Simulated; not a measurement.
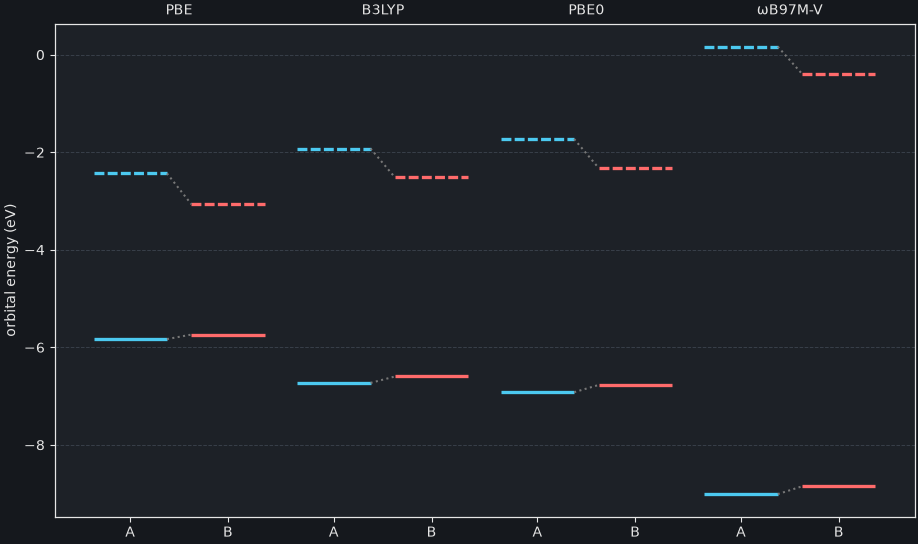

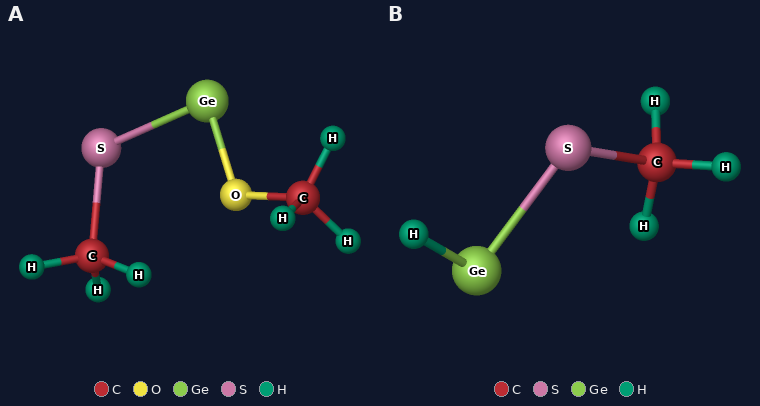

One change: A, C₂H₆GeOS (SMILES C[O][Ge][S]C), becomes B, CH₄GeS (SMILES C[S][GeH]). CH₃O (bound through O) on Ge is replaced by H. HOMO (solid) and LUMO (dashed) computed in def2-TZVPP at PBE0-D4/def2-TZVP geometries, both minima by their frequencies, gas phase. Empty levels above zero depend strongly on the basis.

Question: What does the change do to HOMO and LUMO?

Answer: PBE: the HOMO rises by 0.09 eV, the LUMO falls by 0.63 eV, and the separation goes from 3.40 to 2.67 eV. B3LYP: the HOMO rises by 0.13 eV, the LUMO falls by 0.59 eV, and the separation goes from 4.81 to 4.08 eV. PBE0: the HOMO rises by 0.15 eV, the LUMO falls by 0.59 eV, and the separation goes from 5.19 to 4.45 eV. ωB97M-V: the HOMO rises by 0.16 eV, the LUMO falls by 0.56 eV, and the separation goes from 9.18 to 8.45 eV.

Question: Do the functionals agree on the effect?

Answer: They agree on the direction for both levels; the HOMO shift lies between 0.09 and 0.16 eV and the LUMO shift between −0.63 and −0.56 eV, while the separations themselves differ by up to 5.8 eV between functionals.

Caveats: one conformer of each flexible molecule.
